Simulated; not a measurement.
# MgSn2N2: one candidate of a structure search, part 3 of 4

Where does this trial cell of MgSn2N2 go when cell and atoms are let free?

DFT PBE, scalar-relativistic, plane waves, PAW. Earlier steps stand in the parts before.

**4. Relaxation on the finer mesh**

The end of the coarse run is made exact in the group found at a tolerance of 0.06 Å and reduced to its primitive cell.

Contents of input.yaml:

```yaml
crystal:
  lattice:
    - [5.6463536117, 0.0, 0.0]
    - [-2.8231768058, 4.8898856664, 0.0]
    - [0.0, 0.0, 5.8556715034]
  atoms:
    - { symbol: Mg, position: [0.0, 0.0, 0.0] }
    - { symbol: Sn, position: [0.3333333333, 0.6666666667, 0.0] }
    - { symbol: Sn, position: [0.3333333333, 0.6666666667, 0.5] }
    - { symbol: "N", position: [0.6666666667, 0.3333333333, 0.905085454] }
    - { symbol: "N", position: [0.6666666667, 0.3333333333, 0.094914546] }
basis:
  ecutwfc: 420
kpoints:
  mp_grid: { grid: [12, 12, 6] }
hamiltonian:
  xc: pbe
scf:
  occupations: { method: gaussian, width: 0.1 }
output:
  forces: true
  stress: true
  eigenvalues: true
relax:
  adjacent_minimum: "off"
  f_tol: 0.01
  max_steps: 80
  cell: { stress_tol: 0.05 }
```

The run is started by

```bash
$ dft run input.yaml --threads 1 --pin off --max-ram 2560MiB --backend cpu --events-out ev --progress --plain --runs-dir out
```

The log of the run:

```text
Warning: RAYON_NUM_THREADS=1 ignored (pool sized by the plan → 1); use --threads N
Engine: dft, x86_64-unknown-linux-gnu
Pseudopotentials: kind: paw
Pseudopotential: Mg, paw, valence charge 10, recommended cutoff 420 eV (normal), Mg.paw
Pseudopotential: Sn, paw, valence charge 14, recommended cutoff 420 eV (normal), Sn.paw
Pseudopotential: N, paw, valence charge 5, recommended cutoff 420 eV (normal), N.paw
Functional definition: PBE
  parameter kappa = 0.804
  parameter beta = 0.06672455060314922
  exchange = pbe_x(kappa = kappa, mu = beta*pi^2/3)
  correlation = pbe_c(beta = beta)
Crystal: 5 atoms, lattice volume = 161.675 Å³
Basis set: ecut = 420 eV, 3175 PW (Γ), exchange–correlation on 80×80×80 points (8 copies of the dense FFT grid, shifted against one another)
Bands: 29, of which v1, the nominal top of the filled ones, is band 24 counted from 1 (23 counted from 0)
Symmetry: 12 space group operations
Space group: P-6m2 (ITA 187), of the structure as read, at distance tolerance 5.4e-5 Å
k-points: 76 of 864 (time reversal used)
Non-local potential: Mg, projectors of the file, l = 0: 3, l = 1: 2, l = 2: 1
Non-local potential: Sn, projectors of the file, l = 0: 2, l = 1: 2, l = 2: 2, l = 3: 2
Non-local potential: N, projectors of the file, l = 0: 2, l = 1: 2, l = 2: 1
PAW form: soft (Blöchl's): semilocal exchange-correlation on the pseudo side does not see the compensation charge
PAW one-centre angular grid: Mg, 110 points (default); XC on 64 Gauss nodes
PAW one-centre angular grid: Sn, 590 points (default); XC on 64 Gauss nodes
PAW one-centre angular grid: N, 110 points (default); XC on 64 Gauss nodes
Initial density: superposition of atomic densities (neutral atoms: chi_scale 0, normalization atom), corrected by the library's trained network
Initial wavefunctions: pseudopotential atomic-orbital guess
Functional: x = pbe(κ = 0.804, μ = 0.2195149727645171), c = pbe(β = 0.06672455060314922)
SCF iter   1: F=—  HF=-14737.425794 eV  |F-HF|=—  |Δ(HF+E_count)|=         —  Δρ=6.24e-3  dr2=1.34e-1  ethr=1.77e-3  ⟨swp⟩=6.4  Hψ=10474  notcnv=0
preconditioner: auto → LDOS  [metal: Δε(μ)=0.006 eV  Ē_g=6.890 eV  σ=0.100 eV  W_gap=0.04  n_scr=28 (ndim 8)  ℏωp=12.4 eV  f_vac=0.136  D(μ)=2.01/eV (n_scr^D=8)  β→1.0]
SCF iter   2: F=—  HF=-14737.390782 eV  |F-HF|=—  |Δ(HF+E_count)|=   3.50e-2  Δρ=3.10e-3  dr2=2.51e-2  ethr=2.80e-4  ⟨swp⟩=2.5  Hψ=4599  notcnv=0  defer=23
SCF iter   3: F=—  HF=-14737.386390 eV  |F-HF|=—  |Δ(HF+E_count)|=   4.39e-3  Δρ=9.36e-4  dr2=3.08e-3  ethr=5.22e-5  ⟨swp⟩=2.0  Hψ=4004  notcnv=0  defer=23
SCF iter   4: F=—  HF=-14737.385763 eV  |F-HF|=—  |Δ(HF+E_count)|=   6.27e-4  Δρ=2.96e-4  dr2=1.68e-4  ethr=6.42e-6  ⟨swp⟩=2.0  Hψ=3251  notcnv=0  defer=23
SCF iter   5: F=—  HF=-14737.385740 eV  |F-HF|=—  |Δ(HF+E_count)|=   2.31e-5  Δρ=5.33e-5  dr2=7.26e-6  ethr=3.50e-7  ⟨swp⟩=2.0  Hψ=3712  notcnv=0  defer=23
SCF iter   6: F=—  HF=-14737.385706 eV  |F-HF|=—  |Δ(HF+E_count)|=   3.45e-5  Δρ=1.44e-5  dr2=4.43e-7  ethr=1.51e-8  ⟨swp⟩=2.0  Hψ=3308  notcnv=0  defer=23
SCF iter   7: F=-14737.385706 eV  HF=-14737.385706 eV  |F-HF|=4.31e-9  |Δ(HF+E_count)|=   3.33e-7  Δρ=2.98e-6  dr2=2.15e-8  ethr=2.08e-10  ⟨swp⟩=8.3  Hψ=10427  notcnv=0
SCF 1 converged in 7 iterations: F = -14737.385706 eV  dr2 = 2.15e-8
relax step   1: F+E_penalty+E_count = -14737.38570589 eV  Δ(F+E_penalty+E_count) = +0.000e0 eV  max|allowed force component| = 1.412e-1 eV/Å  Δτ_max = 0.0000 Å  P = -0.958 GPa  Ω = 161.675 Å³  (7 SCF iters, dr2 threshold 1.00e-7 eV, accepted)
Crystal: 5 atoms, lattice volume = 157.862 Å³
Basis set: ecut = 420 eV, 3103 PW (Γ), exchange–correlation on 80×80×80 points (8 copies of the dense FFT grid, shifted against one another)
Initial density: handed on by an earlier stage of this run
Initial wavefunctions: those handed on with the density
iter 1 solved again at ethr=9.19e-5 eV; its pass at ethr=3.10e-3 eV (dr2=4.41e-2 eV) is discarded
SCF iter   1: F=—  HF=-14737.500515 eV  |F-HF|=—  |Δ(HF+E_count)|=         —  Δρ=5.61e-3  dr2=4.56e-2  ethr=9.19e-5  ⟨swp⟩=2.0  Hψ=11928  notcnv=0
preconditioner: auto → LDOS  [metal: Δε(μ)=0.044 eV  Ē_g=7.074 eV  σ=0.100 eV  W_gap=0.24  n_scr=26 (ndim 8)  ℏωp=12.5 eV  f_vac=0.117  D(μ)=1.74/eV (n_scr^D=8)  β→1.0]
SCF iter   2: F=—  HF=-14737.489963 eV  |F-HF|=—  |Δ(HF+E_count)|=   1.06e-2  Δρ=1.14e-3  dr2=3.52e-3  ethr=9.19e-5  ⟨swp⟩=2.0  Hψ=3217  notcnv=0
SCF iter   3: F=—  HF=-14737.489309 eV  |F-HF|=—  |Δ(HF+E_count)|=   6.54e-4  Δρ=2.88e-4  dr2=4.21e-4  ethr=7.33e-6  ⟨swp⟩=2.0  Hψ=2842  notcnv=0
SCF iter   4: F=—  HF=-14737.489252 eV  |F-HF|=—  |Δ(HF+E_count)|=   5.67e-5  Δρ=1.04e-4  dr2=4.64e-5  ethr=8.78e-7  ⟨swp⟩=2.7  Hψ=3458  notcnv=0
SCF iter   5: F=—  HF=-14737.489246 eV  |F-HF|=—  |Δ(HF+E_count)|=   6.74e-6  Δρ=3.59e-5  dr2=3.98e-6  ethr=9.67e-8  ⟨swp⟩=2.0  Hψ=3358  notcnv=0
SCF iter   6: F=-14737.489246 eV  HF=-14737.489246 eV  |F-HF|=1.56e-8  |Δ(HF+E_count)|=   7.04e-7  Δρ=1.26e-5  dr2=3.21e-7  ethr=1.04e-9  ⟨swp⟩=8.3  Hψ=11008  notcnv=0
SCF 2 converged in 6 iterations: F = -14737.489246 eV  dr2 = 3.21e-7
relax step   2: F+E_penalty+E_count = -14737.48924629 eV  Δ(F+E_penalty+E_count) = -1.035e-1 eV  max|allowed force component| = 2.753e-1 eV/Å  Δτ_max = 0.0230 Å  P = +0.045 GPa  Ω = 157.862 Å³  energy of the carried Pulay correction = +2.786e-3 eV  (6 SCF iters, dr2 threshold 5.00e-7 eV, accepted)
Crystal: 5 atoms, lattice volume = 157.559 Å³
iter 1 solved again at ethr=6.77e-7 eV; its pass at ethr=3.10e-3 eV (dr2=3.25e-4 eV) is discarded
SCF iter   1: F=—  HF=-14737.490088 eV  |F-HF|=—  |Δ(HF+E_count)|=         —  Δρ=5.76e-4  dr2=3.52e-4  ethr=6.77e-7  ⟨swp⟩=2.1  Hψ=11144  notcnv=0
preconditioner: auto → LDOS  [metal: Δε(μ)=0.027 eV  Ē_g=7.070 eV  σ=0.100 eV  W_gap=0.15  n_scr=26 (ndim 8)  ℏωp=12.6 eV  f_vac=0.119  D(μ)=1.82/eV (n_scr^D=8)  β→1.0]
SCF iter   2: F=—  HF=-14737.490025 eV  |F-HF|=—  |Δ(HF+E_count)|=   6.25e-5  Δρ=1.73e-4  dr2=3.26e-5  ethr=6.77e-7  ⟨swp⟩=2.0  Hψ=3735  notcnv=0
SCF iter   3: F=—  HF=-14737.490016 eV  |F-HF|=—  |Δ(HF+E_count)|=   9.58e-6  Δρ=2.40e-5  dr2=1.31e-6  ethr=6.79e-8  ⟨swp⟩=2.0  Hψ=3703  notcnv=0
SCF iter   4: F=-14737.490016 eV  HF=-14737.490016 eV  |F-HF|=1.54e-7  |Δ(HF+E_count)|=   1.40e-8  Δρ=8.39e-6  dr2=2.69e-7  ethr=1.04e-9  ⟨swp⟩=7.1  Hψ=10374  notcnv=0
SCF 3 converged in 4 iterations: F = -14737.490016 eV  dr2 = 2.69e-7
relax step   3: F+E_penalty+E_count = -14737.49001575 eV  Δ(F+E_penalty+E_count) = -7.695e-4 eV  max|allowed force component| = 1.116e-2 eV/Å  Δτ_max = 0.0028 Å  P = +0.009 GPa  Ω = 157.559 Å³  energy of the carried Pulay correction = +3.010e-3 eV  (4 SCF iters, dr2 threshold 5.00e-7 eV, accepted)
Crystal: 5 atoms, lattice volume = 157.614 Å³
iter 1 solved again at ethr=1.49e-8 eV; its pass at ethr=3.10e-3 eV (dr2=7.16e-6 eV) is discarded
SCF iter   1: F=—  HF=-14737.489996 eV  |F-HF|=—  |Δ(HF+E_count)|=         —  Δρ=8.29e-5  dr2=8.52e-6  ethr=1.49e-8  ⟨swp⟩=3.0  Hψ=11682  notcnv=0
preconditioner: auto → LDOS  [metal: Δε(μ)=0.025 eV  Ē_g=7.070 eV  σ=0.100 eV  W_gap=0.14  n_scr=26 (ndim 8)  ℏωp=12.5 eV  f_vac=0.120  D(μ)=1.82/eV (n_scr^D=8)  β→1.0]
SCF iter   2: F=—  HF=-14737.489993 eV  |F-HF|=—  |Δ(HF+E_count)|=   2.59e-6  Δρ=1.70e-5  dr2=4.11e-7  ethr=1.49e-8  ⟨swp⟩=2.0  Hψ=2901  notcnv=0
SCF iter   3: F=—  HF=-14737.489993 eV  |F-HF|=—  |Δ(HF+E_count)|=   9.99e-8  Δρ=3.38e-6  dr2=2.91e-8  ethr=8.56e-10  ⟨swp⟩=2.0  Hψ=3691  notcnv=0
SCF iter   4: F=—  HF=-14737.489993 eV  |F-HF|=—  |Δ(HF+E_count)|=   5.46e-9  Δρ=1.74e-6  dr2=1.13e-8  ethr=1.62e-11  ⟨swp⟩=5.9  Hψ=8916  notcnv=0
SCF iter   5: F=-14737.489993 eV  HF=-14737.489993 eV  |F-HF|=8.55e-11  |Δ(HF+E_count)|=   3.33e-9  Δρ=3.57e-7  dr2=3.10e-10  ethr=1.62e-11  ⟨swp⟩=4.9  Hψ=7336  notcnv=0
SCF 4 converged in 5 iterations: F = -14737.489993 eV  dr2 = 3.10e-10
relax step   4: F+E_penalty+E_count = -14737.48999336 eV  Δ(F+E_penalty+E_count) = +2.239e-5 eV  max|allowed force component| = 5.623e-3 eV/Å  Δτ_max = 0.0004 Å  P = -0.005 GPa  Ω = 157.614 Å³  energy of the carried Pulay correction = +2.969e-3 eV  (5 SCF iters, dr2 threshold 7.78e-9 eV, accepted)
Initial wavefunctions: pseudopotential atomic-orbital guess (no wavefunctions were taken with the density)
iter 1 solved again at ethr=1.57e-7 eV; its pass at ethr=3.10e-3 eV (dr2=7.53e-5 eV) is discarded
SCF iter   1: F=—  HF=-14737.489140 eV  |F-HF|=—  |Δ(HF+E_count)|=         —  Δρ=1.17e-4  dr2=2.02e-6  ethr=1.57e-7  ⟨swp⟩=3.5  Hψ=17160  notcnv=0
preconditioner: auto → LDOS  [metal: Δε(μ)=0.026 eV  Ē_g=7.070 eV  σ=0.100 eV  W_gap=0.14  n_scr=26 (ndim 8)  ℏωp=12.5 eV  f_vac=0.119  D(μ)=1.82/eV (n_scr^D=8)  β→1.0]
SCF iter   2: F=—  HF=-14737.489175 eV  |F-HF|=—  |Δ(HF+E_count)|=   3.50e-5  Δρ=7.45e-6  dr2=4.46e-8  ethr=4.21e-9  ⟨swp⟩=2.0  Hψ=3733  notcnv=0
SCF iter   3: F=—  HF=-14737.489175 eV  |F-HF|=—  |Δ(HF+E_count)|=   2.83e-9  Δρ=3.45e-6  dr2=1.61e-8  ethr=9.29e-11  ⟨swp⟩=2.0  Hψ=3661  notcnv=0
SCF iter   4: F=—  HF=-14737.489175 eV  |F-HF|=—  |Δ(HF+E_count)|=   9.45e-9  Δρ=7.29e-7  dr2=6.35e-10  ethr=3.35e-11  ⟨swp⟩=2.0  Hψ=3650  notcnv=0
SCF iter   5: F=—  HF=-14737.489175 eV  |F-HF|=—  |Δ(HF+E_count)|=  3.51e-10  Δρ=1.32e-7  dr2=5.42e-11  ethr=1.00e-12  ⟨swp⟩=7.3  Hψ=10461  notcnv=0
SCF iter   6: F=-14737.489175 eV  HF=-14737.489175 eV  |F-HF|=1.82e-12  |Δ(HF+E_count)|=  2.91e-11  Δρ=2.83e-8  dr2=2.71e-12  ethr=1.00e-12  ⟨swp⟩=4.8  Hψ=7230  notcnv=0
SCF 5 converged in 6 iterations: F = -14737.489175 eV  dr2 = 2.71e-12
relax step   5: F+E_penalty+E_count = -14737.48917487 eV  Δ(F+E_penalty+E_count) = +8.185e-4 eV  max|allowed force component| = 1.258e-2 eV/Å  Δτ_max = 0.0000 Å  P = -0.017 GPa  Ω = 157.614 Å³  stress off target by 8.27e-2 GPa  SCF on the basis re-selected at this cell (its energy is not comparable with the rows above)  (6 SCF iters)
basis re-selected at this cell: Δ(F+E_penalty+E_count) = +8.185e-4 eV, ΔP = -0.012 GPa vs the last step (what re-selecting the basis moved, of the pressure what is left beyond the Pulay correction that the steps carried, after the strain that the cell walked since its last selection, with what the two solves' SCF thresholds leave and, on support functions, any second-order correction that the steps lacked; it is no measure of the basis error at this ecutwfc). This SCF's stress stands 8.27e-2 GPa from its target on what of the cell is left free (relax.cell.stress_tol is 5.00e-2 GPa) and its largest allowed force component is 1.26e-2 eV/Å (relax.f_tol is 1.00e-2 eV/Å): not within both, so this SCF does not close the relaxation
Crystal: 5 atoms, lattice volume = 157.590 Å³
iter 1 solved again at ethr=1.92e-8 eV; its pass at ethr=3.10e-3 eV (dr2=9.22e-6 eV) is discarded
SCF iter   1: F=—  HF=-14737.489211 eV  |F-HF|=—  |Δ(HF+E_count)|=         —  Δρ=8.89e-5  dr2=1.15e-5  ethr=1.92e-8  ⟨swp⟩=3.0  Hψ=11730  notcnv=0
preconditioner: auto → LDOS  [metal: Δε(μ)=0.024 eV  Ē_g=7.072 eV  σ=0.100 eV  W_gap=0.14  n_scr=26 (ndim 8)  ℏωp=12.5 eV  f_vac=0.119  D(μ)=1.82/eV (n_scr^D=8)  β→1.0]
SCF iter   2: F=—  HF=-14737.489208 eV  |F-HF|=—  |Δ(HF+E_count)|=   2.90e-6  Δρ=1.80e-5  dr2=8.52e-7  ethr=1.92e-8  ⟨swp⟩=2.0  Hψ=2925  notcnv=0
SCF iter   3: F=—  HF=-14737.489208 eV  |F-HF|=—  |Δ(HF+E_count)|=   1.83e-7  Δρ=4.72e-6  dr2=1.08e-7  ethr=1.77e-9  ⟨swp⟩=2.0  Hψ=3618  notcnv=0
SCF iter   4: F=-14737.489208 eV  HF=-14737.489208 eV  |F-HF|=6.62e-9  |Δ(HF+E_count)|=   1.64e-8  Δρ=1.68e-6  dr2=1.16e-8  ethr=3.56e-11  ⟨swp⟩=5.5  Hψ=8476  notcnv=0
SCF 6 converged in 4 iterations: F = -14737.489208 eV  dr2 = 1.16e-8
relax step   6: F+E_penalty+E_count = -14737.48920795 eV  Δ(F+E_penalty+E_count) = -3.308e-5 eV  max|allowed force component| = 3.201e-3 eV/Å  Δτ_max = 0.0003 Å  P = +0.003 GPa  Ω = 157.590 Å³  energy of the carried Pulay correction = +6.509e-6 eV  (4 SCF iters, dr2 threshold 1.71e-8 eV, accepted)
iter 1 solved again at ethr=1.54e-7 eV; its pass at ethr=3.10e-3 eV (dr2=7.41e-5 eV) is discarded
SCF iter   1: F=—  HF=-14737.489198 eV  |F-HF|=—  |Δ(HF+E_count)|=         —  Δρ=3.24e-6  dr2=1.56e-8  ethr=1.54e-7  ⟨swp⟩=3.6  Hψ=17167  notcnv=0
eigensolver tolerance schedule: the retry pair's looser diagonalisation over-reported the residual by 4745.80 of it (diagonalisation noise at 0.31 of the residual, at the tolerance the schedule requests for it); recorded, not acted on — ethr = c·dr2/N_el stays at c = 1.0e-1
preconditioner: auto → LDOS  [metal: Δε(μ)=0.023 eV  Ē_g=7.072 eV  σ=0.100 eV  W_gap=0.13  n_scr=26 (ndim 8)  ℏωp=12.5 eV  f_vac=0.119  D(μ)=1.83/eV (n_scr^D=8)  β→1.0]
SCF iter   2: F=—  HF=-14737.489203 eV  |F-HF|=—  |Δ(HF+E_count)|=   5.69e-6  Δρ=1.90e-6  dr2=1.40e-8  ethr=3.25e-11  ⟨swp⟩=3.4  Hψ=4720  notcnv=0
SCF iter   3: F=—  HF=-14737.489203 eV  |F-HF|=—  |Δ(HF+E_count)|=   4.08e-9  Δρ=6.09e-7  dr2=8.40e-10  ethr=2.92e-11  ⟨swp⟩=2.0  Hψ=3276  notcnv=0
SCF iter   4: F=—  HF=-14737.489203 eV  |F-HF|=—  |Δ(HF+E_count)|=  2.13e-10  Δρ=2.65e-7  dr2=2.16e-10  ethr=1.75e-12  ⟨swp⟩=2.1  Hψ=3703  notcnv=0
SCF iter   5: F=-14737.489203 eV  HF=-14737.489203 eV  |F-HF|=5.46e-12  |Δ(HF+E_count)|=  2.18e-11  Δρ=1.13e-7  dr2=1.38e-11  ethr=1.00e-12  ⟨swp⟩=4.4  Hψ=9342  notcnv=0
SCF 7 converged in 5 iterations: F = -14737.489203 eV  dr2 = 1.38e-11
relax step   7: F+E_penalty+E_count = -14737.48920344 eV  Δ(F+E_penalty+E_count) = +4.510e-6 eV  max|allowed force component| = 3.409e-3 eV/Å  Δτ_max = 0.0000 Å  P = +0.002 GPa  Ω = 157.590 Å³  stress off target by 4.04e-3 GPa  SCF on the basis re-selected at this cell (its energy is not comparable with the rows above)  (5 SCF iters)
basis re-selected at this cell: Δ(F+E_penalty+E_count) = +4.510e-6 eV, ΔP = -0.000 GPa vs the last step (what re-selecting the basis moved, of the pressure what is left beyond the Pulay correction that the steps carried, after the strain that the cell walked since its last selection, with what the two solves' SCF thresholds leave and, on support functions, any second-order correction that the steps lacked; it is no measure of the basis error at this ecutwfc). This SCF's stress stands 4.04e-3 GPa from its target on what of the cell is left free (relax.cell.stress_tol is 5.00e-2 GPa) and its largest allowed force component is 3.41e-3 eV/Å (relax.f_tol is 1.00e-2 eV/Å): within both
SCF converged after 5 iterations
Free energy (F): -14737.489203 eV
Harris-Foulkes:  -14737.489203 eV  (|F-HF|=5.46e-12)
Internal energy: -14737.480075 eV  (E = F + TS)
E sigma→0 (E₀):  -14737.484639 eV
Entropy (-TS):   -0.009129 eV (-1.826 meV/atom)
Fermi energy:    3.934936 eV
--- Per-component energies (eV) ---
  E_band       = -804.354624
  E_kinetic    = 696.474032
  E_local      = -5332.930972  (includes V_loc(G=0)·N_el)
  E_nonlocal   = 127.102412
  E_hartree    = 2426.480441
  E_xc         = -906.225243
  E_vxc        = -370.900760  (∫ρ·V_xc dr)
  E_paw        = -8819.183004  (= ΣΔE_a)
  E_vpaw       = -777.060319  (= ΣTr[D̂ρ^β])
  E_aug_tail   = 0.000175  (compensation charges beyond the density's cutoff)
  E_ewald      = -2929.197915
  E_smearing   = -0.009129  (= −TS)
  E_closure    = 0.000000  (closes the sum)
  Σ components = -14737.489203   (vs F -14737.489203, Δ=0.00e0)
--- Forces (eV/Å), atoms counted from 1 ---
  atom   1  Mg     0.00000000    -0.00000000     0.00000000
  atom   2  Sn     0.00000000     0.00000000    -0.00000000
  atom   3  Sn    -0.00000000     0.00000000    -0.00000000
  atom   4  N      0.00000000     0.00000000     0.00340856
  atom   5  N     -0.00000000     0.00000000    -0.00340856
  max |Σ_I F_I| component: 2.31e-17 eV/Å
--- Stress (GPa, compression-positive) ---
        0.004035      -0.000000       0.000000
       -0.000000       0.004035       0.000000
        0.000000       0.000000      -0.000763
  P = ⅓ Tr σ = 0.0024 GPa (0.024 kbar)
--- Band table (eV; the first three rows and the last of 76) ---
  k-point 0: bands = ["-73.0591", "-39.8425", "-39.8028", "-39.8028", "-20.2307", "-17.9774", "-17.7370", "-17.7370", "-17.6975", "-17.6975", "-17.2710", "-17.2710", "-17.2587", "-17.2587", "-17.1755", "-5.7581", "-4.8976", "-3.9334", "-3.9334", "-2.2620", "-0.0790", "1.0126", "2.7471", "2.7471", "3.6896", "5.4995", "5.4995", "6.2811", "6.2811"]
  k-point 1: bands = ["-73.0591", "-39.8425", "-39.8028", "-39.8028", "-20.2306", "-17.9360", "-17.7278", "-17.7278", "-17.6973", "-17.6973", "-17.2811", "-17.2811", "-17.2589", "-17.2589", "-17.2189", "-5.7816", "-4.7518", "-3.9316", "-3.9316", "-2.2808", "-1.1815", "2.4244", "2.8792", "2.8792", "3.8066", "5.3295", "5.3295", "6.0321", "6.0321"]
  k-point 2: bands = ["-73.0591", "-39.8425", "-39.8028", "-39.8028", "-20.2305", "-17.8328", "-17.7081", "-17.7081", "-17.6971", "-17.6971", "-17.3262", "-17.3026", "-17.3026", "-17.2592", "-17.2592", "-5.8207", "-4.3412", "-3.9278", "-3.9278", "-2.6877", "-1.9806", "3.2537", "3.2537", "3.7522", "4.7711", "4.7711", "4.8357", "5.7028", "5.7028"]
  k-point 75: bands = ["-73.0591", "-39.8425", "-39.8028", "-39.8028", "-20.2297", "-17.7592", "-17.6975", "-17.6975", "-17.6968", "-17.6968", "-17.4025", "-17.3143", "-17.3143", "-17.2590", "-17.2573", "-5.7862", "-4.4562", "-4.0218", "-3.3668", "-2.7487", "-2.4540", "2.0014", "2.9519", "3.3092", "3.8889", "5.4173", "6.0737", "6.9034", "7.1803"]
--- Relaxed structure (5 steps of the walk, 5 accepted, 2 SCFs on fresh bases) ---
  F+E_penalty+E_count = -14737.48920344 eV   max|allowed force component| = 3.409e-3 eV/Å   (the final SCF, on the basis selected at the relaxed cell)
  cell:  # Å, volume = 157.5903 Å³
    - [5.704892150130226, -2.916666607293231e-11, 3.6358109193076025e-18]
    - [-2.8524460750398535, 4.940581527877787, -1.817905459637703e-18]
    - [3.7705953003019685e-18, 0.0, 5.591187843814954]
  atoms:
    - { symbol: Mg, position: [-6.390093661413511e-34, 2.0218142213066468e-34, -1.8515419996767162e-20] }
    - { symbol: Sn, position: [0.33333333333333326, 0.6666666666666666, -1.851541999676751e-20] }
    - { symbol: Sn, position: [0.33333333333333326, 0.6666666666666666, 0.5] }
    - { symbol: N, position: [0.6666666666666666, 0.33333333333333337, 0.9006798757034121] }
    - { symbol: N, position: [0.6666666666666666, 0.33333333333333337, 0.09932012429658811] }
```

It took 1.8 min on 1 thread of Intel Xeon 6975P-C (Granite Rapids), shared host; peak memory 0.6 GiB.

Step by step:

| step | E - E(step 1) (eV/cell) | largest force component (eV/Å) | pressure (GPa) | volume (Å³) |
| --- | --- | --- | --- | --- |
| 1 | 0.0000 | 0.1412 | -0.96 | 161.68 |
| 2 | -0.1035 | 0.2753 | 0.04 | 157.86 |
| 3 | -0.1043 | 0.0112 | 0.01 | 157.56 |
| 4 | -0.1043 | 0.0056 | -0.01 | 157.61 |
| 5 | -0.1035 | 0.0126 | -0.02 | 157.61 |
| 6 | -0.1035 | 0.0032 | 0.00 | 157.59 |
| 7 | -0.1035 | 0.0034 | 0.00 | 157.59 |

Step 1 is the start. Steps 5, 7 each repeat the geometry before them on a plane-wave basis chosen anew, so the energy can jump there without any move.

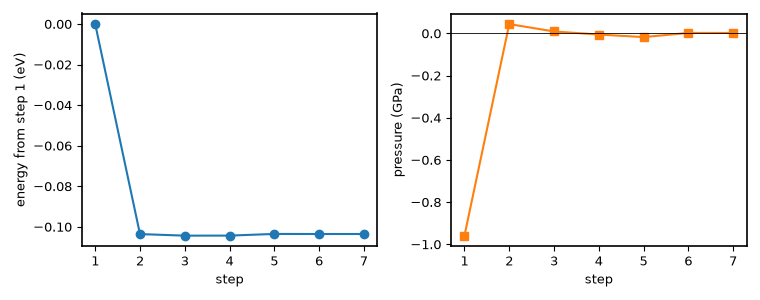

Energy and pressure along the relaxation.

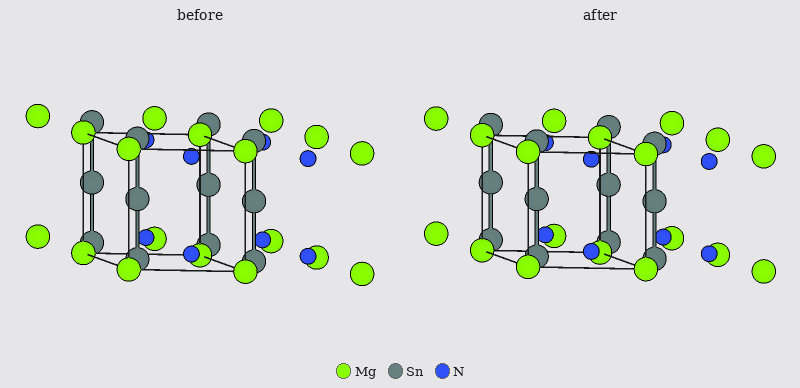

The structure before (left) and after (right) the relaxation, drawn at the same scale.

|  | before | after | change |
| --- | --- | --- | --- |
| a (Å) | 5.646 | 5.705 | +1.0 % |
| b (Å) | 5.646 | 5.705 | +1.0 % |
| c (Å) | 5.856 | 5.591 | -4.5 % |
| volume (Å³/atom) | 32.34 | 31.52 | -2.5 % |
| shortest distance (Å) | 1.112 | 1.111 | -0.1 % |
| space group (0.01 Å) | P-6m2 | P-6m2 | same |

Forces and stress were held to the start's 12 operations: a distortion of lower symmetry was not tested.

(Continued in part 4 of 4.)
